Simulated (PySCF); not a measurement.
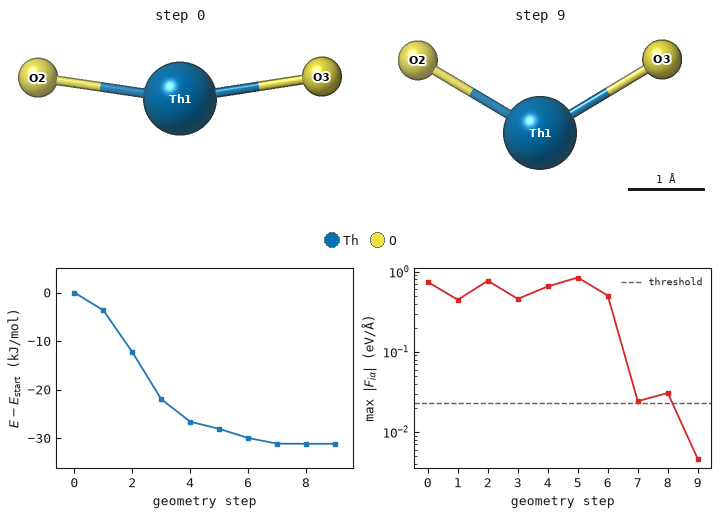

First and last geometry of a relaxation of ThO₂, with the history of the run. Style: ball-and-stick. Shown face on.

The start is a saddle point found before, displaced along its imaginary mode.

Computed with RKS PBE0, Th Stuttgart RSC 1997 with ECP60, O def2-SVP; non-relativistic Hamiltonian with scalar-relativistic core potentials; density fitting in PySCF.

The input:
```
mol = gto.M(atom='''
Th     0.00195     0.03441    -0.00000
O     -0.01413    -0.24960     1.88549
O     -0.01413    -0.24960    -1.88549''',
    basis={'Th': 'Stuttgart RSC 1997', 'O': 'def2-SVP'},
    ecp={'Th': 'Stuttgart RSC 1997'},
    charge=0, spin=0)
mf = dft.RKS(mol, xc='PBE0')
mf.grids.atom_grid = (50, 194)  # f atoms: at least (60, 302), unpruned
mf = mf.density_fit()  # Th AutoAux, O def2-universal-JKFIT
mf.conv_tol = 1e-08; mf.max_cycle = 55
mf.kernel(dm0)
# quasi-Newton relaxation in Cartesian coordinates to a largest gradient under 0.00045 Eh/bohr, steps kept in the point group
```

Command:
```bash
OMP_NUM_THREADS=2 python run.py
```

> What do the curves and the structures tell?

It converged. The energy falls by 31.2 kJ/mol in 9 geometry steps. Largest force component: 0.75 eV/Å at the start, 0.0046 eV/Å at the end. The atom that moves furthest after the best rigid fit is Th1 (0.45 Å). Largest moves by element: Th 0.45 Å, O 0.35 Å. Among the contacts that change: Th1–O2 1.907 → 1.889 Å. Bond angles that change, for instance: O2–Th1–O3 162.8° → 118.5°.

Timing: the PySCF run behind this (3 atoms in its input) took 52 s of wall time on 2 threads of Intel Xeon Platinum 8375C (Ice Lake). The host was shared with other jobs.
